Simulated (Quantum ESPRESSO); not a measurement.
# Bands of WSeS along high-symmetry lines

A single layer of WSeS with a hexagonal cell, 3.3 Å from its lowest to its highest nuclei; a = 3.253 Å in the plane. These bands were computed with PBE in Quantum ESPRESSO (a plane-wave cutoff of 1415 eV). Dots are the computed points. Zero is the top of the valence band.

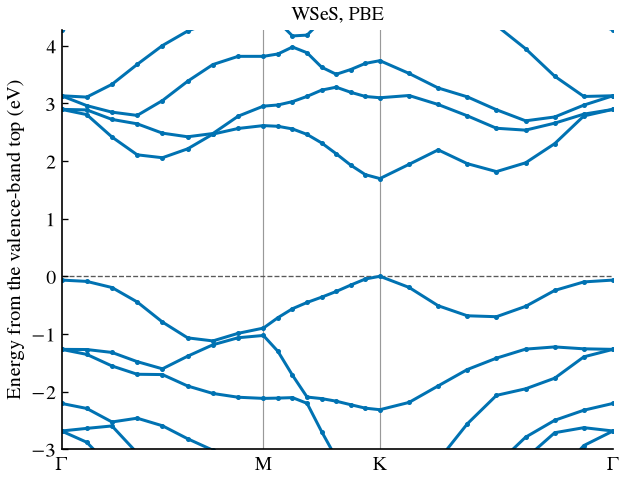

**Where on the path does the valence band peak?** At K.

**Where does the lowest empty state lie?** At K.

**Is the gap on this path direct, and how large is it?** Direct, 1.70 eV.

Gaps from PBE tend to fall short of measured ones, often by a third or more. Spin–orbit coupling is left out.

Measured cost of this study's runs, whether or not they are used above (Quantum ESPRESSO's pw.x, PBE, WSeS, 3 atoms, cutoff 104 Ry), all on 4 MPI ranks of Arm Neoverse V2, shared host:

| run | k-mesh | wall time |
| --- | --- | --- |
| SCF | 12×12×1 | 37 s |
| bands at fixed density | – | 14 s |

Each time is that of one step. Some steps read the files of earlier runs, which need not all be listed here.

[This study's Quantum ESPRESSO runs used version 7.5.]
